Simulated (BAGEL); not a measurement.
# Si2H5OF (SMILES O[SiH2][SiH2]F): RI-MP2/cc-pVDZ (density fitting with qzvpp-jkfit)

What is the energy change on altering one bond length of Si2H5OF at RI-MP2/cc-pVDZ (density fitting with qzvpp-jkfit)? 

The calculation is run with BAGEL 1.2.2.

3 further runs of the same task are left out: 1 that didn't finish, 2 set aside as unsound or not needed.

## (1) Starting point

The species is Si2H5OF (9 atoms), meant as a singlet with charge 0. SMILES: `O[SiH2][SiH2]F`. The coordinates come from a PBE0-D4/def2-TZVP relaxation. This is one conformer, not always the lowest.

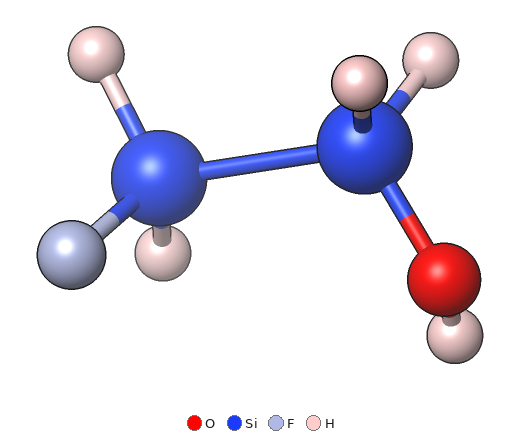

Viewed from a chosen angle; oxygen red, silicon blue, fluorine light blue, hydrogen pink.

## (2) A single-point energy at RI-MP2/cc-pVDZ (density fitting with qzvpp-jkfit)

File job.json:

```json
{ "bagel": [

{
  "title": "molecule",
  "basis": "cc-pvdz.json",
  "df_basis": "qzvpp-jkfit",
  "angstrom": true,
  "geometry": [
    { "atom": "O", "xyz": [   -0.736600,    1.478100,   -1.289100 ] },
    { "atom": "Si", "xyz": [    0.519200,    0.652700,   -0.604800 ] },
    { "atom": "Si", "xyz": [   -0.171900,   -1.086100,    0.820800 ] },
    { "atom": "F", "xyz": [   -0.961500,   -2.225600,    0.008000 ] },
    { "atom": "H", "xyz": [   -1.388700,    1.870700,   -0.707600 ] },
    { "atom": "H", "xyz": [    1.385300,    1.547800,    0.220500 ] },
    { "atom": "H", "xyz": [    1.318300,    0.125300,   -1.737200 ] },
    { "atom": "H", "xyz": [    1.000300,   -1.724100,    1.479000 ] },
    { "atom": "H", "xyz": [   -1.090400,   -0.581300,    1.879500 ] }
  ]
},
{
  "title": "hf",
  "charge": 0
},
{
  "title": "mp2",
  "charge": 0,
  "ncore": 12
}

]}
```

The basis set cc-pVDZ is read from a file made from the Basis Set Exchange's data (not shown).

Run with:

```bash
BAGEL_NUM_THREADS=1 BAGEL job.json > job.out
```

The program printed:

```text
* using 1 threads per process

  ===============================================================
  ===============================================================

  *** Geometry ***

  { "atom" : "O", "xyz" : [     -1.391972,      2.793204,     -2.436046 ] },
  { "atom" : "Si", "xyz" : [      0.981146,      1.233424,     -1.142906 ] },
  { "atom" : "Si", "xyz" : [     -0.324844,     -2.052432,      1.551087 ] },
  { "atom" : "F", "xyz" : [     -1.816972,     -4.205774,      0.015118 ] },
  { "atom" : "H", "xyz" : [     -2.624263,      3.535111,     -1.337170 ] },
  { "atom" : "H", "xyz" : [      2.617838,      2.924918,      0.416685 ] },
  { "atom" : "H", "xyz" : [      2.491226,      0.236783,     -3.282832 ] },
  { "atom" : "H", "xyz" : [      1.890293,     -3.258077,      2.794905 ] },
  { "atom" : "H", "xyz" : [     -2.060557,     -1.098498,      3.551740 ] },

  Number of auxiliary basis functions:      500

  Since a DF basis is specified, we compute 2- and 3-index integrals:
    o Being stored without compression. Storage requirement is 0.032 GB

  Number of basis functions:       89
  Number of electrons      :       50

    * METHOD: MOLECULE                             0.27

  *** RHF ***

  === Nuclear Repulsion ===
   222.2607047634

      * DIIS with orbital gradients will be used.

  === RHF iteration (cc-pvdz.json) ===
      0       -754.88152175          0.01634873           0.08
      1       -755.04929906          0.01180324           0.07
      2       -755.15943334          0.00132177           0.07
      3       -755.16123796          0.00024390           0.07
      4       -755.16129104          0.00007486           0.09
      5       -755.16129563          0.00002702           0.07
      6       -755.16129638          0.00000969           0.07
      7       -755.16129649          0.00000185           0.09
      8       -755.16129650          0.00000064           0.07
      9       -755.16129650          0.00000030           0.07
     10       -755.16129650          0.00000006           0.07
     11       -755.16129650          0.00000001           0.07
     12       -755.16129650          0.00000000           0.07
    * SCF iteration converged.

    * Permanent dipole moment:
           (   -0.108795,    -0.607180,    -0.690414) a.u.

    * METHOD: HF                                   1.16

  *** RHF ***

  === Nuclear Repulsion ===
   222.2607047634

      * DIIS with orbital gradients will be used.

  === RHF iteration (cc-pvdz.json) ===
      0       -755.16129650          0.00000000           0.08
    * SCF iteration converged.

    * Permanent dipole moment:
           (   -0.108795,    -0.607180,    -0.690414) a.u.

  === DF-MP2 calculation ===

    * freezing 12 orbitals
    * 3-index integral transformation done
    * assembly done

      MP2 correlation energy:   -0.5700066328      0.04

      MP2 total energy:       -755.7313031293

    * METHOD: MP2                                  0.21

  ===============================================================
```

Run time: 1.9 s. Hardware: 1 thread of AMD EPYC 7B13 (Zen 3), shared host; peak memory 0.13 GiB.

## (3) The distorted shape at the same level

File job.json:

```json
{ "bagel": [

{
  "title": "molecule",
  "basis": "cc-pvdz.json",
  "df_basis": "qzvpp-jkfit",
  "angstrom": true,
  "geometry": [
    { "atom": "O", "xyz": [      -1.429508,       0.761991,      -1.949367 ] },
    { "atom": "Si", "xyz": [      -0.173708,      -0.063409,      -1.265067 ] },
    { "atom": "Si", "xyz": [      -0.864808,      -1.802209,       0.160533 ] },
    { "atom": "F", "xyz": [      -1.654408,      -2.941709,      -0.652267 ] },
    { "atom": "H", "xyz": [      -2.081608,       1.154591,      -1.367867 ] },
    { "atom": "H", "xyz": [       1.385300,       1.547800,       0.220500 ] },
    { "atom": "H", "xyz": [       0.625392,      -0.590809,      -2.397467 ] },
    { "atom": "H", "xyz": [       0.307392,      -2.440209,       0.818733 ] },
    { "atom": "H", "xyz": [      -1.783308,      -1.297409,       1.219233 ] }
  ]
},

{ "title": "hf" },

{ "title": "mp2", "ncore": 12 }

]}
```

The basis set cc-pVDZ is read from a file made from the Basis Set Exchange's data (not shown).

Run with:

```bash
BAGEL_NUM_THREADS=1 BAGEL job.json > job.out
```

The program printed:

```text
* using 1 threads per process

  ===============================================================
  ===============================================================

  *** Geometry ***

  { "atom" : "O", "xyz" : [     -2.701379,      1.439954,     -3.683770 ] },
  { "atom" : "Si", "xyz" : [     -0.328261,     -0.119826,     -2.390630 ] },
  { "atom" : "Si", "xyz" : [     -1.634250,     -3.405681,      0.303363 ] },
  { "atom" : "F", "xyz" : [     -3.126378,     -5.559024,     -1.232606 ] },
  { "atom" : "H", "xyz" : [     -3.933669,      2.181861,     -2.584894 ] },
  { "atom" : "H", "xyz" : [      2.617838,      2.924918,      0.416685 ] },
  { "atom" : "H", "xyz" : [      1.181820,     -1.116467,     -4.530556 ] },
  { "atom" : "H", "xyz" : [      0.580887,     -4.611327,      1.547181 ] },
  { "atom" : "H", "xyz" : [     -3.369964,     -2.451748,      2.304016 ] },

  Number of auxiliary basis functions:      500

  Since a DF basis is specified, we compute 2- and 3-index integrals:
    o Being stored without compression. Storage requirement is 0.032 GB

  Number of basis functions:       89
  Number of electrons      :       50

    * METHOD: MOLECULE                             0.26

  *** RHF ***

  === Nuclear Repulsion ===
   218.6968510843

      * DIIS with orbital gradients will be used.

  === RHF iteration (cc-pvdz.json) ===
      0       -754.72968657          0.01658986           0.08
      1       -754.89634283          0.01286443           0.07
      2       -755.02569156          0.00143211           0.07
      3       -755.02818546          0.00039564           0.07
      4       -755.02835375          0.00012277           0.07
      5       -755.02836866          0.00004008           0.07
      6       -755.02837059          0.00001444           0.07
      7       -755.02837092          0.00000347           0.11
      8       -755.02837094          0.00000124           0.07
      9       -755.02837095          0.00000048           0.07
     10       -755.02837095          0.00000011           0.07
     11       -755.02837095          0.00000005           0.07
     12       -755.02837095          0.00000002           0.08
     13       -755.02837095          0.00000001           0.08
    * SCF iteration converged.

    * Permanent dipole moment:
           (    0.619001,     0.203209,    -0.180209) a.u.

    * METHOD: HF                                   1.24

  *** RHF ***

  === Nuclear Repulsion ===
   218.6968510843

      * DIIS with orbital gradients will be used.

  === RHF iteration (cc-pvdz.json) ===
      0       -755.02837095          0.00000000           0.07
    * SCF iteration converged.

    * Permanent dipole moment:
           (    0.619001,     0.203209,    -0.180209) a.u.

  === DF-MP2 calculation ===

    * freezing 12 orbitals
    * 3-index integral transformation done
    * assembly done

      MP2 correlation energy:   -0.5819763294      0.03

      MP2 total energy:       -755.6103472757

    * METHOD: MP2                                  0.19

  ===============================================================
```

It took 1.9 s on 1 thread of AMD EPYC 7B13 (Zen 3), shared host; peak memory 0.13 GiB.

## (4) What came out

Level: RI-MP2/cc-pVDZ (density fitting with qzvpp-jkfit), 12 core orbitals frozen.

| quantity | value |
| --- | --- |
| first shape: total energy | -755.73130 Eh |
| first shape: correlation energy (12 core orbitals frozen) | -570.0 mEh |
| distorted shape: total energy | -755.61035 Eh |
| distorted shape: correlation energy (12 core orbitals frozen) | -582.0 mEh |
| energy change with the Si2–H6 bond stretched from 1.494 to 2.689 Å | 3.291 eV |

**Reading.** One bond (distorted shape) is far stretched, which a spin-restricted single reference describes badly; perturbation theory on it can break down and give far too much correlation. With the Si2–H6 bond stretched from 1.494 to 2.689 Å the energy rises by 3.29 eV (318 kJ/mol). The first shape isn't relaxed at this level, so the change isn't measured from a minimum. A restricted reference can't describe the breaking bond well at this length.
